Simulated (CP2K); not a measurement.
# Near-edge X-ray absorption of tert-butanol by TDDFT, part 2 of 2

Where do the core excitations of tert-butanol lie (C K edge), and which settings decide that?

CP2K 2026.2; core excitations of tert-butanol by linear-response TDDFT with core-valence separation.

So far. Step 2 (Relaxing the start structure): The optimisation converged. Bond lengths (Å): C1–C2 1.533, C2–C3 1.532, C2–C4 1.528, C2–O5 1.458, C–H 1.098 to 1.100, O–H 0.974. Step 4 (GW2X correction, C K edge): Against PBEh(45%) in aug-cc-pVDZ, the leading lines move by +6.27 eV (C1, to 289.71) and +5.77 eV (C2, to 291.39).

## (5) Another functional, C K edge

Level of this step: core excitations by linear-response TDDFT with core-valence separation, all-electron GAPW, PBEh(60%) (CP2K).

Changed: functional from PBEh(45%) to PBEh(60%).

The input, run.inp:

```
&GLOBAL
  PROJECT mol
  RUN_TYPE ENERGY
  PRINT_LEVEL LOW
  PREFERRED_DIAG_LIBRARY SCALAPACK
&END GLOBAL
&FORCE_EVAL
  &DFT
    BASIS_SET_FILE_NAME EMSL_BASIS_SETS
    POTENTIAL_FILE_NAME POTENTIAL
    AUTO_BASIS RI_XAS MEDIUM
    CHARGE 0
    &MGRID
      CUTOFF 300
      REL_CUTOFF 50
      NGRIDS 5
    &END MGRID
    &QS
      METHOD GAPW
    &END QS
    &POISSON
      PERIODIC NONE
      PSOLVER WAVELET
    &END POISSON
    &SCF
      SCF_GUESS ATOMIC
      EPS_SCF 1.0E-07
      MAX_SCF 60
    &END SCF
    &XC
      &XC_FUNCTIONAL
        &HYB_GGA_XC_PBEH
          _BETA 0.60
        &END HYB_GGA_XC_PBEH
      &END XC_FUNCTIONAL
      &HF
        FRACTION 0.6
        &MEMORY
          MAX_MEMORY 6000
        &END MEMORY
      &END HF
    &END XC
    &XAS_TDP
      &DONOR_STATES
        DEFINE_EXCITED BY_INDEX
        ATOM_LIST 1 2
        STATE_TYPES 1s 1s
        N_SEARCH 5
        LOCALIZE
      &END DONOR_STATES
      TAMM_DANCOFF T
      N_EXCITED 30
      GRID C 150 200
      &KERNEL
        RI_REGION 3
        &XC_FUNCTIONAL
          &HYB_GGA_XC_PBEH
            _BETA 0.60
          &END HYB_GGA_XC_PBEH
        &END XC_FUNCTIONAL
        &EXACT_EXCHANGE
          FRACTION 0.6
        &END EXACT_EXCHANGE
      &END KERNEL
    &END XAS_TDP
    &LOCALIZE
    &END LOCALIZE
  &END DFT
  &SUBSYS
    &CELL
      ABC 13 13 13
      PERIODIC NONE
    &END CELL
    &TOPOLOGY
      &CENTER_COORDINATES
      &END CENTER_COORDINATES
    &END TOPOLOGY
    &COORD
      C    -0.169015   -1.380706   -0.431951
      C    -0.098728    0.008136    0.214276
      C    -0.600225    1.093712   -0.743376
      C     1.320800    0.317448    0.686628
      O    -0.903908    0.020566    1.429343
      H     0.466620   -1.433810   -1.327460
      H     0.167140   -2.147269    0.278631
      H    -1.197970   -1.621312   -0.738562
      H    -0.563500    2.074560   -0.251303
      H     0.017081    1.136176   -1.652028
      H    -1.638121    0.898533   -1.052015
      H     2.016290    0.329105   -0.163247
      H     1.658391   -0.438661    1.407130
      H     1.350224    1.299861    1.175811
      H    -1.825080   -0.156339    1.168123
    &END COORD
    &KIND C
      BASIS_SET aug-cc-pVDZ
      POTENTIAL ALL
    &END KIND
    &KIND O
      BASIS_SET aug-cc-pVDZ
      POTENTIAL ALL
    &END KIND
    &KIND H
      BASIS_SET aug-cc-pVDZ
      POTENTIAL ALL
    &END KIND
  &END SUBSYS
&END FORCE_EVAL
```

The run is started by

```bash
$ OMP_NUM_THREADS=2 cp2k.psmp -i run.inp -o run.out
```

Numbers of over 12 decimals in the logs are rounded to 6 here.

Log:

```text
 [... SCF ...]
 Total energy:                                              -233.485976
 [...]
  # Start of calculations for donor state of type 1s for atom   1 of kind C
    The following localized MO(s) have been associated with the donor state(s)
    based on the overlap with the components of a minimal STO basis:
                                             Spin   MO index     overlap(sum)
                                                1          4          0.99144
[...]
Mulliken population analysis retricted to the associated MO(s) yields:
                                                  Spin  MO index     charge
                                                     1         2      0.992
    Calculations done:
    First singlet XAS excitation energy (eV):                290.024088
  !===========================================================================!
  !     End of TDDFPT driven X-rays absorption spectroscopy calculations      !
  !===========================================================================!
 ENERGY| Total FORCE_EVAL ( QS ) energy [hartree]           -233.485976
```

It took 1.9 min on 2 threads of Intel Xeon Platinum 8375C at 2.90GHz (Ice Lake), shared host; peak memory 2.2 GiB; 3.4 min of CPU time.

Against PBEh(45%) in aug-cc-pVDZ, the leading lines move by +4.76 eV (C1, to 288.20) and +4.40 eV (C2, to 290.02); the strength of C1's goes from 0.0075 to 0.0134. The next line of C1 over the strength cut lies 0.62 eV higher, against 0.76.

## (6) GW2X on another functional, C K edge

Changed: functional from PBEh(45%) to PBEh(60%) and GW2X switched on. The orbitals of the earlier run with this functional and basis are copied in, so most of the SCF is skipped.

The input, run.inp:

```
&GLOBAL
  PROJECT mol
  RUN_TYPE ENERGY
  PRINT_LEVEL LOW
  PREFERRED_DIAG_LIBRARY SCALAPACK
&END GLOBAL
&FORCE_EVAL
  &DFT
    BASIS_SET_FILE_NAME EMSL_BASIS_SETS
    POTENTIAL_FILE_NAME POTENTIAL
    AUTO_BASIS RI_XAS MEDIUM
    CHARGE 0
    &MGRID
      CUTOFF 300
      REL_CUTOFF 50
      NGRIDS 5
    &END MGRID
    &QS
      METHOD GAPW
    &END QS
    &POISSON
      PERIODIC NONE
      PSOLVER WAVELET
    &END POISSON
    &SCF
      SCF_GUESS RESTART
      EPS_SCF 1.0E-07
      MAX_SCF 60
    &END SCF
    &XC
      &XC_FUNCTIONAL
        &HYB_GGA_XC_PBEH
          _BETA 0.60
        &END HYB_GGA_XC_PBEH
      &END XC_FUNCTIONAL
      &HF
        FRACTION 0.6
        &MEMORY
          MAX_MEMORY 6000
        &END MEMORY
      &END HF
    &END XC
    &XAS_TDP
      &DONOR_STATES
        DEFINE_EXCITED BY_INDEX
        ATOM_LIST 1 2
        STATE_TYPES 1s 1s
        N_SEARCH 5
        LOCALIZE
      &END DONOR_STATES
      TAMM_DANCOFF T
      N_EXCITED 30
      GRID C 150 200
      &KERNEL
        RI_REGION 3
        &XC_FUNCTIONAL
          &HYB_GGA_XC_PBEH
            _BETA 0.60
          &END HYB_GGA_XC_PBEH
        &END XC_FUNCTIONAL
        &EXACT_EXCHANGE
          FRACTION 0.6
        &END EXACT_EXCHANGE
      &END KERNEL
      &GW2X
      &END GW2X
    &END XAS_TDP
    &LOCALIZE
    &END LOCALIZE
  &END DFT
  &SUBSYS
    &CELL
      ABC 13 13 13
      PERIODIC NONE
    &END CELL
    &TOPOLOGY
      &CENTER_COORDINATES
      &END CENTER_COORDINATES
    &END TOPOLOGY
    &COORD
      C    -0.169015   -1.380706   -0.431951
      C    -0.098728    0.008136    0.214276
      C    -0.600225    1.093712   -0.743376
      C     1.320800    0.317448    0.686628
      O    -0.903908    0.020566    1.429343
      H     0.466620   -1.433810   -1.327460
      H     0.167140   -2.147269    0.278631
      H    -1.197970   -1.621312   -0.738562
      H    -0.563500    2.074560   -0.251303
      H     0.017081    1.136176   -1.652028
      H    -1.638121    0.898533   -1.052015
      H     2.016290    0.329105   -0.163247
      H     1.658391   -0.438661    1.407130
      H     1.350224    1.299861    1.175811
      H    -1.825080   -0.156339    1.168123
    &END COORD
    &KIND C
      BASIS_SET aug-cc-pVDZ
      POTENTIAL ALL
    &END KIND
    &KIND O
      BASIS_SET aug-cc-pVDZ
      POTENTIAL ALL
    &END KIND
    &KIND H
      BASIS_SET aug-cc-pVDZ
      POTENTIAL ALL
    &END KIND
  &END SUBSYS
&END FORCE_EVAL
```

Log:

```text
 [... SCF ...]
 Total energy:                                              -233.485976
 [...]
  # Start of calculations for donor state of type 1s for atom   1 of kind C
    The following localized MO(s) have been associated with the donor state(s)
    based on the overlap with the components of a minimal STO basis:
                                             Spin   MO index     overlap(sum)
                                                1          4          0.99144
[...]
3                        0.009959
      Final GW2X shift for this donor MO (eV):   0.375461
    Calculations done:
    First singlet XAS excitation energy (eV):                290.399551
    Ionization potentials for XPS (GW2X):                    293.409026
  !===========================================================================!
  !     End of TDDFPT driven X-rays absorption spectroscopy calculations      !
  !===========================================================================!
 ENERGY| Total FORCE_EVAL ( QS ) energy [hartree]           -232.182606
```

It took 40 s on 2 threads; peak memory 2.3 GiB.

The closing ENERGY line (-232.183 Ha) differs from the SCF total energy (-233.486 Ha); it is printed after the GW2X step and isn't used here.

Against PBEh(45%) in aug-cc-pVDZ, the leading lines move by +5.62 eV (C1, to 289.06) and +4.78 eV (C2, to 290.40). The next line of C1 over the strength cut lies 0.63 eV higher, against 0.76.

| atom | GW2X shift (eV) | core ionisation energy (eV) | leading line (eV) | term value (eV) |
| --- | --- | --- | --- | --- |
| C1 | 0.87 | 291.96 | 289.06 | 2.90 |
| C2 | 0.38 | 293.41 | 290.40 | 3.01 |

## (7) Another basis, C K edge

Changed: basis from aug-cc-pVDZ to 6-31G*.

The input, run.inp:

```
&GLOBAL
  PROJECT mol
  RUN_TYPE ENERGY
  PRINT_LEVEL LOW
  PREFERRED_DIAG_LIBRARY SCALAPACK
&END GLOBAL
&FORCE_EVAL
  &DFT
    BASIS_SET_FILE_NAME EMSL_BASIS_SETS
    POTENTIAL_FILE_NAME POTENTIAL
    AUTO_BASIS RI_XAS MEDIUM
    CHARGE 0
    &MGRID
      CUTOFF 300
      REL_CUTOFF 50
      NGRIDS 5
    &END MGRID
    &QS
      METHOD GAPW
    &END QS
    &POISSON
      PERIODIC NONE
      PSOLVER WAVELET
    &END POISSON
    &SCF
      SCF_GUESS ATOMIC
      EPS_SCF 1.0E-07
      MAX_SCF 60
    &END SCF
    &XC
      &XC_FUNCTIONAL
        &HYB_GGA_XC_PBEH
          _BETA 0.45
        &END HYB_GGA_XC_PBEH
      &END XC_FUNCTIONAL
      &HF
        FRACTION 0.45
        &MEMORY
          MAX_MEMORY 6000
        &END MEMORY
      &END HF
    &END XC
    &XAS_TDP
      &DONOR_STATES
        DEFINE_EXCITED BY_INDEX
        ATOM_LIST 1 2
        STATE_TYPES 1s 1s
        N_SEARCH 5
        LOCALIZE
      &END DONOR_STATES
      TAMM_DANCOFF T
      N_EXCITED 30
      GRID C 150 200
      &KERNEL
        RI_REGION 3
        &XC_FUNCTIONAL
          &HYB_GGA_XC_PBEH
            _BETA 0.45
          &END HYB_GGA_XC_PBEH
        &END XC_FUNCTIONAL
        &EXACT_EXCHANGE
          FRACTION 0.45
        &END EXACT_EXCHANGE
      &END KERNEL
    &END XAS_TDP
    &LOCALIZE
    &END LOCALIZE
  &END DFT
  &SUBSYS
    &CELL
      ABC 13 13 13
      PERIODIC NONE
    &END CELL
    &TOPOLOGY
      &CENTER_COORDINATES
      &END CENTER_COORDINATES
    &END TOPOLOGY
    &COORD
      C    -0.169015   -1.380706   -0.431951
      C    -0.098728    0.008136    0.214276
      C    -0.600225    1.093712   -0.743376
      C     1.320800    0.317448    0.686628
      O    -0.903908    0.020566    1.429343
      H     0.466620   -1.433810   -1.327460
      H     0.167140   -2.147269    0.278631
      H    -1.197970   -1.621312   -0.738562
      H    -0.563500    2.074560   -0.251303
      H     0.017081    1.136176   -1.652028
      H    -1.638121    0.898533   -1.052015
      H     2.016290    0.329105   -0.163247
      H     1.658391   -0.438661    1.407130
      H     1.350224    1.299861    1.175811
      H    -1.825080   -0.156339    1.168123
    &END COORD
    &KIND C
      BASIS_SET 6-31G*
      POTENTIAL ALL
    &END KIND
    &KIND O
      BASIS_SET 6-31G*
      POTENTIAL ALL
    &END KIND
    &KIND H
      BASIS_SET 6-31G*
      POTENTIAL ALL
    &END KIND
  &END SUBSYS
&END FORCE_EVAL
```

Log:

```text
 [... SCF ...]
 Total energy:                                              -233.416579
 [...]
  # Start of calculations for donor state of type 1s for atom   1 of kind C
    The following localized MO(s) have been associated with the donor state(s)
    based on the overlap with the components of a minimal STO basis:
                                             Spin   MO index     overlap(sum)
                                                1          4          0.99779
[...]
Mulliken population analysis retricted to the associated MO(s) yields:
                                                  Spin  MO index     charge
                                                     1         2      0.997
    Calculations done:
    First singlet XAS excitation energy (eV):                286.225060
  !===========================================================================!
  !     End of TDDFPT driven X-rays absorption spectroscopy calculations      !
  !===========================================================================!
 ENERGY| Total FORCE_EVAL ( QS ) energy [hartree]           -233.416579
```

Wall time 47 s (2 threads); peak memory 1.2 GiB.

Against PBEh(45%) in aug-cc-pVDZ, the leading lines move by +1.25 eV (C1, to 284.69) and +0.61 eV (C2, to 286.23); the strength of C1's goes from 0.0075 to 0.0179. The next line of C1 over the strength cut lies 0.55 eV higher, against 0.76.

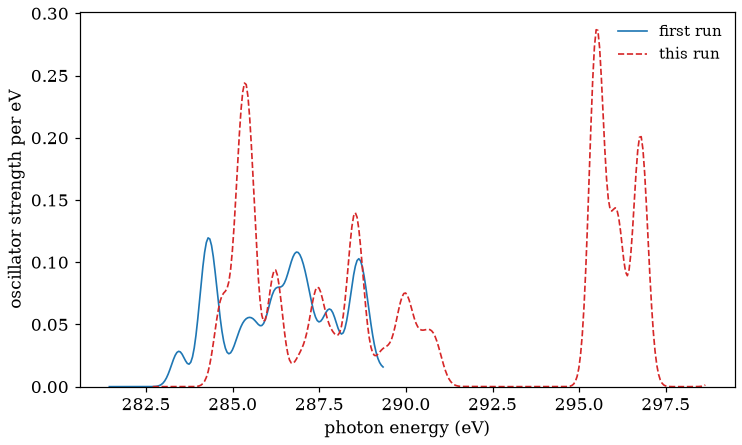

This run beside the first.

## (8) Scalar relativity, C K edge

Changed: relativity from none to ZORA.

The input, run.inp:

```
&GLOBAL
  PROJECT mol
  RUN_TYPE ENERGY
  PRINT_LEVEL LOW
  PREFERRED_DIAG_LIBRARY SCALAPACK
&END GLOBAL
&FORCE_EVAL
  &DFT
    BASIS_SET_FILE_NAME EMSL_BASIS_SETS
    POTENTIAL_FILE_NAME POTENTIAL
    AUTO_BASIS RI_XAS MEDIUM
    CHARGE 0
    &MGRID
      CUTOFF 300
      REL_CUTOFF 50
      NGRIDS 5
    &END MGRID
    &QS
      METHOD GAPW
    &END QS
    &POISSON
      PERIODIC NONE
      PSOLVER WAVELET
    &END POISSON
    &SCF
      SCF_GUESS ATOMIC
      EPS_SCF 1.0E-07
      MAX_SCF 60
    &END SCF
    &RELATIVISTIC
      METHOD ZORA
      ZORA_TYPE MP
      TRANSFORMATION ATOM
    &END RELATIVISTIC
    &XC
      &XC_FUNCTIONAL
        &HYB_GGA_XC_PBEH
          _BETA 0.45
        &END HYB_GGA_XC_PBEH
      &END XC_FUNCTIONAL
      &HF
        FRACTION 0.45
        &MEMORY
          MAX_MEMORY 6000
        &END MEMORY
      &END HF
    &END XC
    &XAS_TDP
      &DONOR_STATES
        DEFINE_EXCITED BY_INDEX
        ATOM_LIST 1 2
        STATE_TYPES 1s 1s
        N_SEARCH 5
        LOCALIZE
      &END DONOR_STATES
      TAMM_DANCOFF T
      N_EXCITED 30
      GRID C 150 200
      &KERNEL
        RI_REGION 3
        &XC_FUNCTIONAL
          &HYB_GGA_XC_PBEH
            _BETA 0.45
          &END HYB_GGA_XC_PBEH
        &END XC_FUNCTIONAL
        &EXACT_EXCHANGE
          FRACTION 0.45
        &END EXACT_EXCHANGE
      &END KERNEL
    &END XAS_TDP
    &LOCALIZE
    &END LOCALIZE
  &END DFT
  &SUBSYS
    &CELL
      ABC 13 13 13
      PERIODIC NONE
    &END CELL
    &TOPOLOGY
      &CENTER_COORDINATES
      &END CENTER_COORDINATES
    &END TOPOLOGY
    &COORD
      C    -0.169015   -1.380706   -0.431951
      C    -0.098728    0.008136    0.214276
      C    -0.600225    1.093712   -0.743376
      C     1.320800    0.317448    0.686628
      O    -0.903908    0.020566    1.429343
      H     0.466620   -1.433810   -1.327460
      H     0.167140   -2.147269    0.278631
      H    -1.197970   -1.621312   -0.738562
      H    -0.563500    2.074560   -0.251303
      H     0.017081    1.136176   -1.652028
      H    -1.638121    0.898533   -1.052015
      H     2.016290    0.329105   -0.163247
      H     1.658391   -0.438661    1.407130
      H     1.350224    1.299861    1.175811
      H    -1.825080   -0.156339    1.168123
    &END COORD
    &KIND C
      BASIS_SET aug-cc-pVDZ
      POTENTIAL ALL
    &END KIND
    &KIND O
      BASIS_SET aug-cc-pVDZ
      POTENTIAL ALL
    &END KIND
    &KIND H
      BASIS_SET aug-cc-pVDZ
      POTENTIAL ALL
    &END KIND
  &END SUBSYS
&END FORCE_EVAL
```

Log:

```text
 [... SCF ...]
 Total energy:                                              -233.613731
 [...]
  # Start of calculations for donor state of type 1s for atom   1 of kind C
    The following localized MO(s) have been associated with the donor state(s)
    based on the overlap with the components of a minimal STO basis:
                                             Spin   MO index     overlap(sum)
                                                1          4          0.98401
[...]
Mulliken population analysis retricted to the associated MO(s) yields:
                                                  Spin  MO index     charge
                                                     1         2      0.984
    Calculations done:
    First singlet XAS excitation energy (eV):                285.925194
  !===========================================================================!
  !     End of TDDFPT driven X-rays absorption spectroscopy calculations      !
  !===========================================================================!
 ENERGY| Total FORCE_EVAL ( QS ) energy [hartree]           -233.613731
```

The job ended after 2.1 min (2 threads; peak memory 2.2 GiB).

Against PBEh(45%) in aug-cc-pVDZ, the leading lines move by +0.30 eV (C1, to 283.74) and +0.31 eV (C2, to 285.93).

## (9) A changed run, C K edge

In this try the input is made faulty on purpose, to show what that does.

The input, run.inp:

```
&GLOBAL
  PROJECT mol
  RUN_TYPE ENERGY
  PRINT_LEVEL LOW
  PREFERRED_DIAG_LIBRARY SCALAPACK
&END GLOBAL
&FORCE_EVAL
  &DFT
    BASIS_SET_FILE_NAME EMSL_BASIS_SETS
    POTENTIAL_FILE_NAME POTENTIAL
    AUTO_BASIS RI_XAS MEDIUM
    CHARGE 0
    &MGRID
      CUTOFF 300
      REL_CUTOFF 50
      NGRIDS 5
    &END MGRID
    &QS
      METHOD GAPW
    &END QS
    &POISSON
      PERIODIC NONE
      PSOLVER WAVELET
    &END POISSON
    &SCF
      SCF_GUESS RESTART
      EPS_SCF 1.0E-07
      MAX_SCF 60
    &END SCF
    &XC
      &XC_FUNCTIONAL
        &HYB_GGA_XC_PBEH
          _BETA 0.45
        &END HYB_GGA_XC_PBEH
      &END XC_FUNCTIONAL
      &HF
        FRACTION 0.45
        &MEMORY
          MAX_MEMORY 6000
        &END MEMORY
      &END HF
    &END XC
    &XAS_TDP
      &DONOR_STATES
        DEFINE_EXCITED BY_INDEX
        ATOM_LIST 1 2
        STATE_TYPES 1s 1s
        N_SEARCH 5
        LOCALIZE
      &END DONOR_STATES
      TAMM_DANCOFF T
      N_EXCITED 2
      GRID C 150 200
      &KERNEL
        RI_REGION 3
        &XC_FUNCTIONAL
          &HYB_GGA_XC_PBEH
            _BETA 0.45
          &END HYB_GGA_XC_PBEH
        &END XC_FUNCTIONAL
        &EXACT_EXCHANGE
          FRACTION 0.45
        &END EXACT_EXCHANGE
      &END KERNEL
    &END XAS_TDP
    &LOCALIZE
    &END LOCALIZE
  &END DFT
  &SUBSYS
    &CELL
      ABC 13 13 13
      PERIODIC NONE
    &END CELL
    &TOPOLOGY
      &CENTER_COORDINATES
      &END CENTER_COORDINATES
    &END TOPOLOGY
    &COORD
      C    -0.169015   -1.380706   -0.431951
      C    -0.098728    0.008136    0.214276
      C    -0.600225    1.093712   -0.743376
      C     1.320800    0.317448    0.686628
      O    -0.903908    0.020566    1.429343
      H     0.466620   -1.433810   -1.327460
      H     0.167140   -2.147269    0.278631
      H    -1.197970   -1.621312   -0.738562
      H    -0.563500    2.074560   -0.251303
      H     0.017081    1.136176   -1.652028
      H    -1.638121    0.898533   -1.052015
      H     2.016290    0.329105   -0.163247
      H     1.658391   -0.438661    1.407130
      H     1.350224    1.299861    1.175811
      H    -1.825080   -0.156339    1.168123
    &END COORD
    &KIND C
      BASIS_SET aug-cc-pVDZ
      POTENTIAL ALL
    &END KIND
    &KIND O
      BASIS_SET aug-cc-pVDZ
      POTENTIAL ALL
    &END KIND
    &KIND H
      BASIS_SET aug-cc-pVDZ
      POTENTIAL ALL
    &END KIND
  &END SUBSYS
&END FORCE_EVAL
```

Log:

```text
 [... SCF ...]
 Total energy:                                              -233.459486
 [...]
  # Start of calculations for donor state of type 1s for atom   1 of kind C
    The following localized MO(s) have been associated with the donor state(s)
    based on the overlap with the components of a minimal STO basis:
                                             Spin   MO index     overlap(sum)
                                                1          4          0.99019
[...]
Mulliken population analysis retricted to the associated MO(s) yields:
                                                  Spin  MO index     charge
                                                     1         2      0.990
    Calculations done:
    First singlet XAS excitation energy (eV):                285.624856
  !===========================================================================!
  !     End of TDDFPT driven X-rays absorption spectroscopy calculations      !
  !===========================================================================!
 ENERGY| Total FORCE_EVAL ( QS ) energy [hartree]           -233.459486
```

Wall time 49 s (2 threads); peak memory 2.2 GiB.

The input has a fault: far too few excited states. Against PBEh(45%) in aug-cc-pVDZ, the leading lines stay where they were.

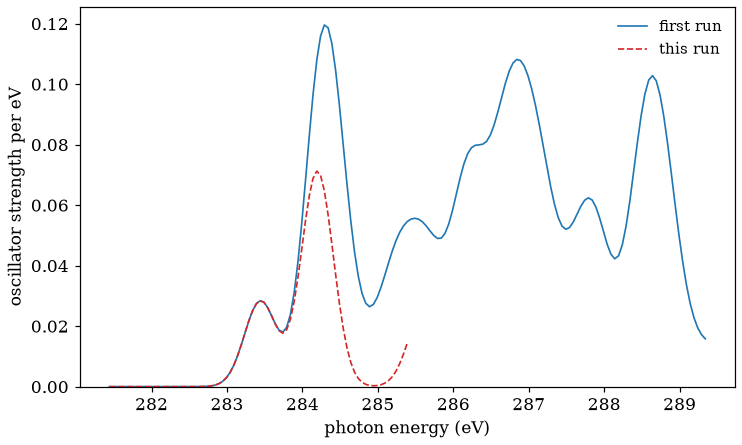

This run beside the first.

## (10) The C K edge level by level

| level | exact exchange (%) | C1 (eV) | C2 (eV) |
| --- | --- | --- | --- |
| PBEh(45%) | 45 | 283.44 | 285.62 |
| PBEh(60%) | 60 | 288.20 | 290.02 |
| PBEh(45%) + GW2X | 45 | 289.71 | 291.39 |
| PBEh(60%) + GW2X | 60 | 289.06 | 290.40 |

Leading lines.

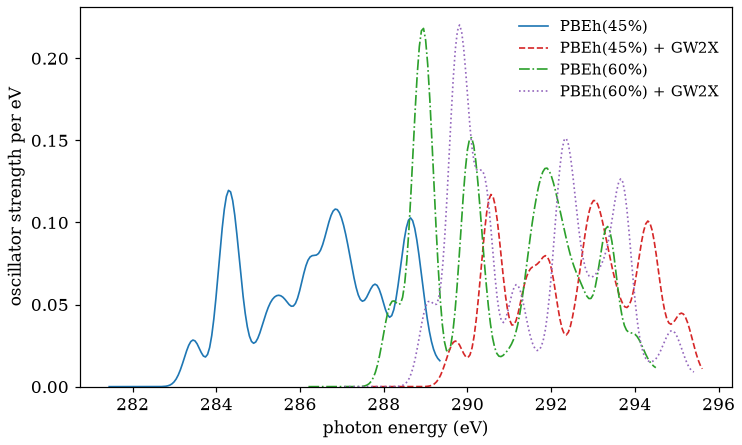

The spectrum at each level.

## (11) Outcome

```json
{"C 1s ionisation energy, PBEh(45%) + GW2X": "C1 291.84 and C2 293.25 eV", "C K edge, leading lines, PBEh(45%) + GW2X": "C1 289.71 eV and C2 291.39 eV"}
```

In words: ZORA raises the C K line by 0.30 eV in this basis. With GW2X the ionisation energy of C1 follows the functional less (291.84 and 291.96 eV) than the term value does (2.13 and 2.90 eV). At the C K edge the leading line of C1 moves from 283.4 eV (PBEh(45%)) to 288.2 eV (PBEh(60%)); with GW2X it lies at 289.7 eV (PBEh(45%)) and 289.1 eV (PBEh(60%)). At PBEh(45%) + GW2X the leading lines run from C1 (bonded to C and 3 H) to C2 (bonded to 3 C and O) over 1.68 eV. Lines are vertical, at one geometry, with no vibrational structure. GW2X ionisation energies and lines can be off by 1 to 2 eV either way, and a good line position may hide errors that cancel. Atoms with the same bonds but other surroundings in this conformer are left out. These values hold no scalar relativity, about 0.1 eV for C 1s. Rydberg lines, and the discretised continuum above threshold, depend on the basis and the box.

[Banner, clock and machine lines of the logs are left out without a mark of their own.]

[Logs are printed without paths, hosts, clocks, repeated set-up lines and the standing remarks that a program may print on its own settings, such as how far it seeks lower states.]

[Hosts, paths, dates, database ids (printed as entryN), source tags and the programs' standing remarks are cut or masked in the printed files.]
